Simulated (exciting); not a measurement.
Input

```
<input>
  <title>NaCu</title>
  <structure speciespath="./" tshift="false">
    <crystal scale="1">
      <basevect>2.452505783054 -5.794665769464 0.000000000000</basevect>
      <basevect>2.452505783054 5.794665769464 0.000000000000</basevect>
      <basevect>0.000000000000 0.000000000000 8.604610130943</basevect>
    </crystal>
    <species speciesfile="Na.xml" rmt="2">
      <atom coord="0.500000000000 0.500000000000 0.500000000000"/>
    </species>
    <species speciesfile="Cu.xml" rmt="2">
      <atom coord="0.500000000000 0.500000000000 0.000000000000"/>
    </species>
  </structure>
  <groundstate do="fromscratch" ngridk="11 11 6" rgkmax="9" gmaxvr="14" lmaxapw="10" lmaxmat="10" lmaxvr="8" xctype="GGA_PBE" stype="Fermi Dirac" swidth="0.00183747" nempty="14" ValenceRelativity="iora*" epsengy="1e-05" epspot="1e-05" maxscl="60" tforce="true" outputlevel="normal"/>
  <properties>
    <chargedensityplot>
      <plot3d>
        <box grid="17 17 23">
          <origin coord="0 0 0"/>
          <point coord="1 0 0"/>
          <point coord="0 1 0"/>
          <point coord="0 0 1"/>
        </box>
      </plot3d>
    </chargedensityplot>
    <elfplot>
      <plot3d>
        <box grid="17 17 23">
          <origin coord="0 0 0"/>
          <point coord="1 0 0"/>
          <point coord="0 1 0"/>
          <point coord="0 0 1"/>
        </box>
      </plot3d>
    </elfplot>
    <exccplot>
      <plot3d>
        <box grid="17 17 23">
          <origin coord="0 0 0"/>
          <point coord="1 0 0"/>
          <point coord="0 1 0"/>
          <point coord="0 0 1"/>
        </box>
      </plot3d>
    </exccplot>
  </properties>
</input>
```

Launched as:

```sh
OMP_NUM_THREADS=1 exciting_smp
```

Below, planes, directions and counts refer to the conventional cell (a = 2.60 Å, b = 6.13 Å, c = 4.55 Å, α = 90.00°, β = 90.00°, γ = 90.00°).

Space group Cmmm; a generated structure, not necessarily the stable one.

The calculation used Kohn-Sham DFT of a periodic cell, PBE, all-electron LAPW+lo, shipped species files (exciting sodium).

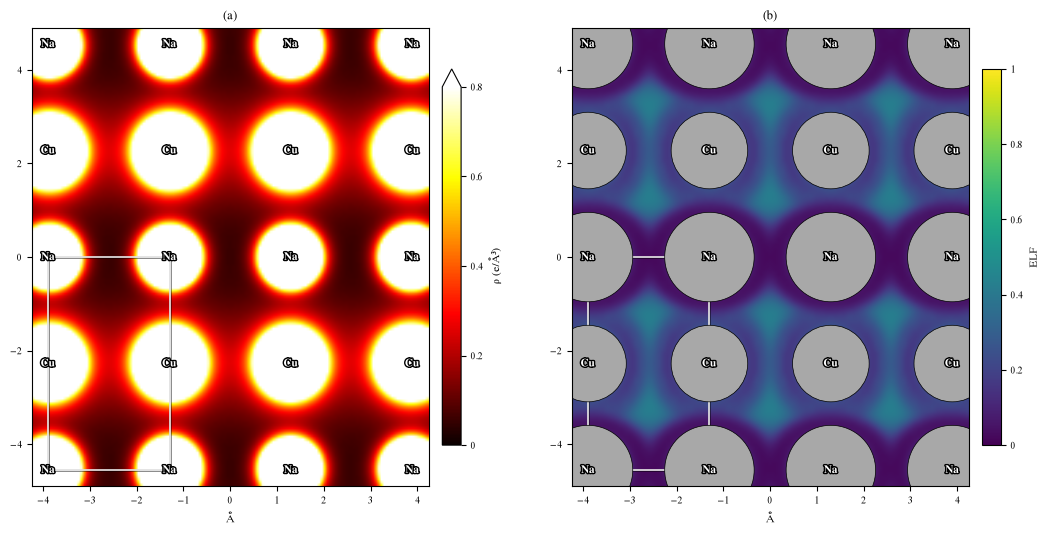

NaCu. (a) total electron density; (b) ELF on the (010) plane of the conventional cell. Grey discs cover the atomic cores in the ELF map.

What does the map show?

Answer. Atoms in the plane: Na and Cu.
Na–Cu (2.28 Å): ρ at the midpoint is about 0.25 e/Å³; the ELF is about 0.10 at the midpoint; no localised pair shows between them.
Na–Na (2.60 Å): ρ at the midpoint is about 0.06 e/Å³; the ELF is about 0 at the midpoint (no shared electron pair shows on this line).
Cu–Cu (2.60 Å): ρ is about 0.26 e/Å³ halfway; the ELF is about 0.30 at the midpoint: no localised pair shows between them.
Between the atoms the lowest density in this plane is 0.06 e/Å³.

Time and hardware: the PBE single point behind this (2 atoms in its input) needed 9.5 min of wall time on one thread of Arm Neoverse V1. The host was shared with other jobs, which can slow a run.
